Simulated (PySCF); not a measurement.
## Electronic structure of C5H6F2OSi (SMILES COC1=C(F)[SiH2]C=C1F) in real space

```csv
atom,x (Å),y (Å),z (Å)
C,2.5699,-0.3208,-0.3528
O,1.5959,-0.2887,0.6675
C,0.3142,-0.0749,0.3149
C,-0.2838,0.1304,-0.8747
F,0.3859,0.1597,-2.0592
Si,-2.1478,0.3692,-0.6922
C,-1.9448,0.1509,1.1625
C,-0.6549,-0.0540,1.4246
F,-0.1662,-0.2477,2.6582
H,3.5176,-0.5035,0.1500
H,2.6158,0.6309,-0.8884
H,2.3718,-1.1249,-1.0662
H,-2.5814,1.7082,-1.0818
H,-2.9138,-0.6995,-1.3279
H,-2.6827,0.1727,1.9435
```

Geometry: GFN2-xTB.

Level of theory: PBE0/pcSseg-1, SCF density, gas phase, non-relativistic (PySCF 2.14.0).

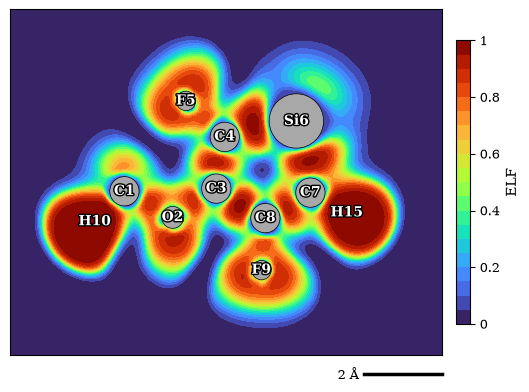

Figure 1. ELF on the plane of atoms Si6, C7 and C8. Grey discs cover the atomic cores.

> What does the map show?

The section cuts through C, O, F, Si and H sites.
C–C (1.33 Å): the ELF peaks at about 0.90 between the atoms; a multiple bond.
C–F (1.34 Å): the ELF peaks at about 0.85 between the atoms (a polar covalent bond).
C–O (1.35 Å): the ELF peaks at about 0.85 between the atoms (a polar covalent bond).
C–Si (1.88 Å): the ELF peaks at about 0.95 between the atoms: a shared electron pair.
C–H (1.07 Å): the ELF climbs to about 1 towards the hydrogen, as it does in any bond to H: an ordinary covalent bond to hydrogen.
The ELF also peaks beside F9, O2 and F5, away from the bonds: lone-pair regions.

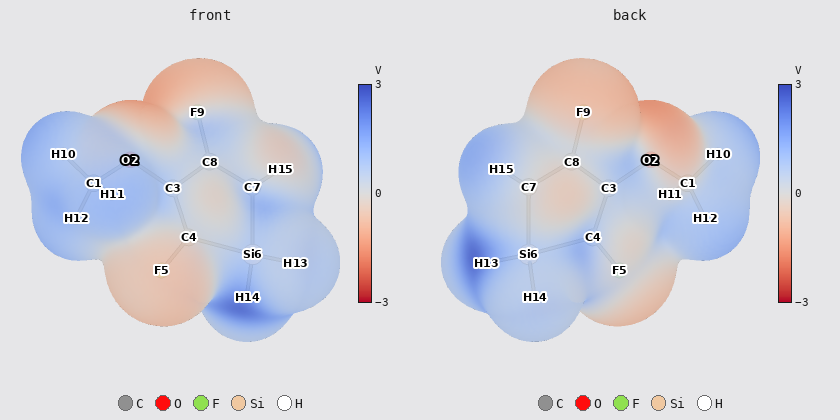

Figure 2. The electrostatic potential painted on the density surface at 0.004 e/bohr³, seen from the front and from behind; the colour scale runs from red (negative) to blue (positive).

> Where is the surface potential most negative and most positive?

The most negative region (about −1.4 V) lies over O2, the most positive (about +2.4 V) over Si6. O2 is a likely acceptor of a hydrogen bond.

Time and hardware: the PBE0/pcSseg-1 NMR shielding run behind this (15 atoms in its input) took 41 s of wall time on one thread of Arm Neoverse V1, with a peak memory of 0.84 GiB. The host was shared with other jobs.
